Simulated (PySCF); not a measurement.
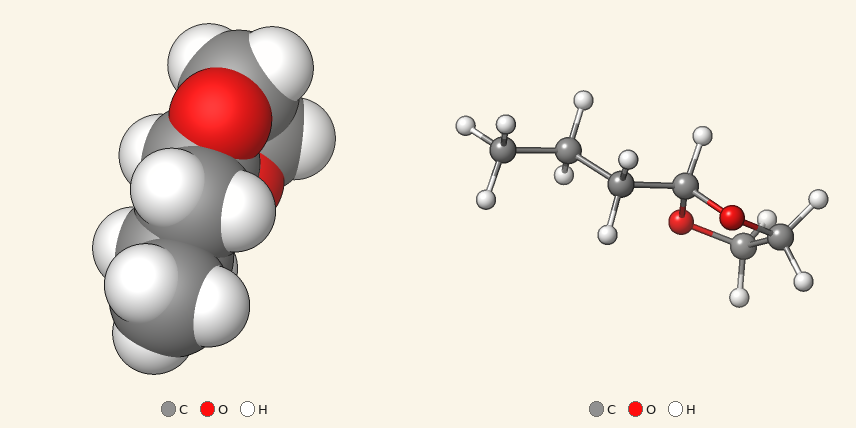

Two views of one molecule.

Computed geometry: PBE0-D3(BJ)/def2-SVP optimisation. No frequency run is at hand to confirm it as a minimum.

What does the picture show?

It has 20 atoms: 6 carbon, 12 hydrogen and 2 oxygen (C6H12O2). As SMILES it reads `CCCC1OCCO1`. Independent rings (smallest set): 1 of 5 members. Among its groups: ether. The point group is C1. Coordination: 6 C tetrahedral; 2 O bent.

More results for the same structure follow; atom numbers are the same in all pictures, views and colours differ.

Geometry

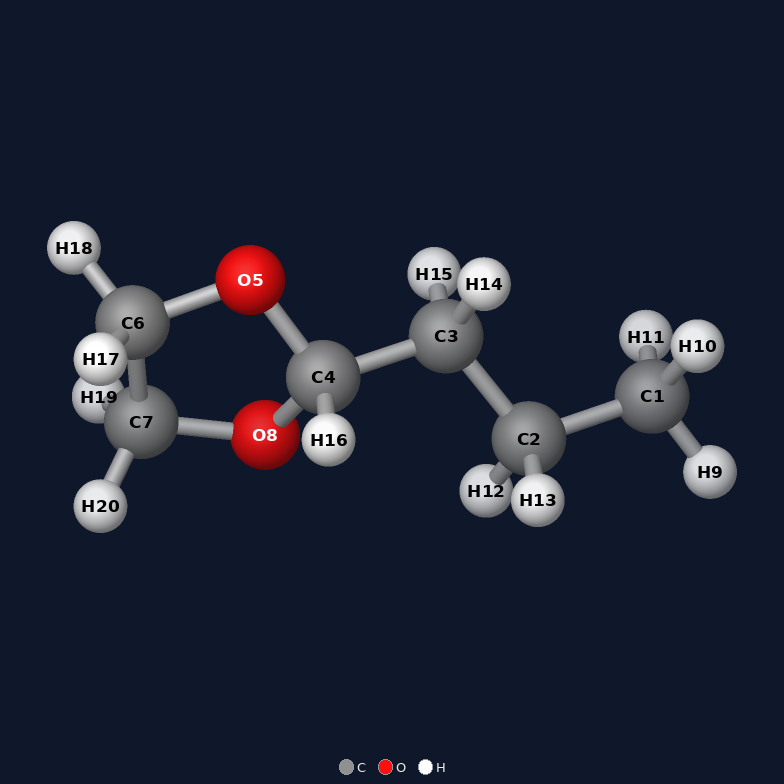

Atoms carry their numbers in the input. No frequency run is at hand to confirm it as a minimum.

What are the angles C1–C2–C3, C2–C1–H9, C2–C1–H10, C2–C3–H14, C3–C2–H13, C3–C4–O8, C3–C4–H16, C4–C3–H15, C6–C7–H19, C6–C7–H20, O8–C4–H16, O8–C7–H20?

```
    angle  degrees
 C1–C2–C3    112.9
 C2–C1–H9    111.6
C2–C1–H10    111.4
C2–C3–H14    110.7
C3–C2–H13    109.2
 C3–C4–O8    110.9
C3–C4–H16    110.8
C4–C3–H15    107.0
C6–C7–H19    113.0
C6–C7–H20    111.5
O8–C4–H16    109.2
O8–C7–H20    111.4
```

Quadrupole coupling

No frequency run is at hand to confirm it as a minimum. Electric field gradients from the ground-state density, PBE0/pcSseg-1 in tetrahydrofuran (IEF-PCM) (PySCF 2.14.0), non-relativistic apart from any core potentials.

Give the largest field-gradient component, the quadrupole coupling constant and the asymmetry for 17O at O5 (Q = −25.6 mb), 17O at O8 (Q = −25.6 mb), 2H at H9 (Q = 2.86 mb), 2H at H10 (Q = 2.86 mb).

```csv
atom,V_zz (a.u.),e²qQ/h (MHz),η
O5,−1.972,11.86,0.91
O8,−2.002,12.04,0.93
H9,0.293,0.197,0.02
H10,0.289,0.194,0.03
```

Levels of theory compared

No frequency run is at hand to confirm it as a minimum. Program: PySCF 2.14.0.

Compare HOMO–LUMO gap (eV), HOMO energy (eV) at these levels: CAM-B3LYP/def2-SVPD; CAM-B3LYP/def2-SVPD in tetrahydrofuran (IEF-PCM); CAM-B3LYP/def2-SVPD in water (IEF-PCM); PBE0/pcSseg-1 in tetrahydrofuran (IEF-PCM); PBE0/pcSseg-1 in water (IEF-PCM).

| level | HOMO–LUMO gap (eV) | HOMO energy (eV) |
| --- | --- | --- |
| CAM-B3LYP/def2-SVPD | 10.47 | −9.08 |
| CAM-B3LYP/def2-SVPD in tetrahydrofuran (IEF-PCM) | 10.61 | −9.08 |
| CAM-B3LYP/def2-SVPD in water (IEF-PCM) | 10.63 | −9.09 |
| PBE0/pcSseg-1 in tetrahydrofuran (IEF-PCM) | 9.22 | −7.53 |
| PBE0/pcSseg-1 in water (IEF-PCM) | 9.27 | −7.55 |

Bond orders

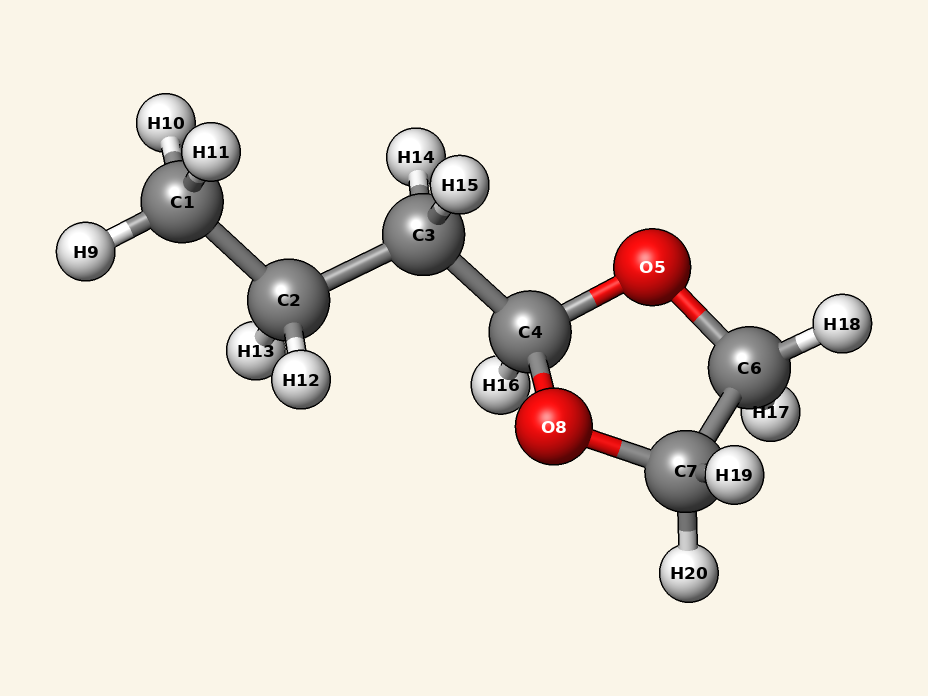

Every bond is drawn as one stick. No frequency run is at hand to confirm it as a minimum. Level of theory: PBE0/pcSseg-1 in tetrahydrofuran (IEF-PCM) (PySCF 2.14.0).

List the Mayer bond orders of C1–C2, C2–C3, C3–C4, C4–O5, C4–O8, O5–C6, C6–C7, C7–O8 (bonds between heavy atoms, one of each equivalent set).

```tsv
bond	Mayer order	length (Å)
C1–C2	1.07	1.520
C2–C3	1.02	1.521
C3–C4	1.03	1.505
C4–O5	0.94	1.398
C4–O8	0.94	1.404
O5–C6	0.93	1.403
C6–C7	1.03	1.545
C7–O8	0.93	1.406
```

NMR shielding

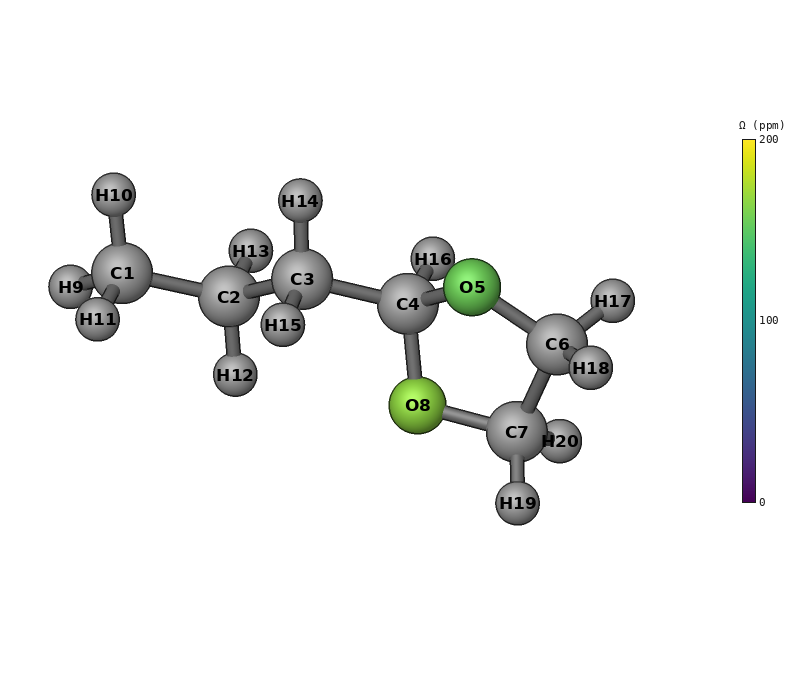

The O atoms are coloured by the span of their shielding tensor. No frequency run is at hand to confirm it as a minimum. Level of theory: GIAO PBE0/pcSseg-1 NMR shielding, non-relativistic, IEF-PCM tetrahydrofuran (PySCF 2.14.0). Principal shieldings σ11 ≤ σ22 ≤ σ33, span Ω = σ33 − σ11, skew κ = 3(σiso − σ22)/Ω.

Give the shielding tensors of the O atoms.

```csv
atom,σ11,σ22,σ33,σiso,Ω,κ
O5,159.6,252.4,315.7,242.5,156.1,−0.19
O8,164.0,262.7,330.8,252.5,166.7,−0.18
```

Shieldings and span in ppm.

Wall time of the runs with 20 atoms in the input: PBE0/pcSseg-1 NMR shielding (2 runs), 21 to 22 s each; TDDFT CAM-B3LYP/def2-SVPD (3 runs), 46 to 84 s each; PBE0-D3(BJ)/def2-SVP geometry optimisation, 77 s. They ran on one thread of Intel Xeon 6975P-C. Each time covers all that its run computed. The hosts were shared, so the times are rough.
